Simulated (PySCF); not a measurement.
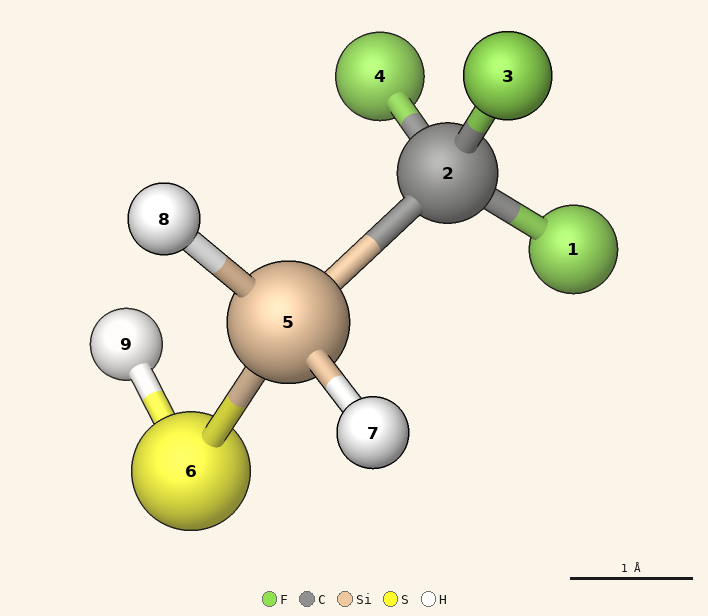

Orthographic view with a scale bar. Computed geometry: PBE0-D3(BJ)/def2-SVP optimisation. No frequency run is at hand to confirm it as a minimum.

Write Cartesian coordinates in Å in the frame of the picture: x to the right, y up, z towards the viewer, origin at the mean of the atomic positions.

```xyz
9
CH3F3SSi
F    1.92   0.11  -0.68
C    0.89   0.74  -0.11
F    1.38   1.53   0.85
F    0.34   1.53  -1.04
Si  -0.42  -0.49   0.62
S   -1.21  -1.71  -0.93
H    0.28  -1.39   1.58
H   -1.44   0.36   1.30
H   -1.75  -0.67  -1.61
```

Cost: the PBE0-D3(BJ)/def2-SVP geometry optimisation behind this (9 atoms in its input) took 62 s on one thread of Arm Neoverse V2, with a peak memory of 0.44 GiB. The host was shared with other jobs.
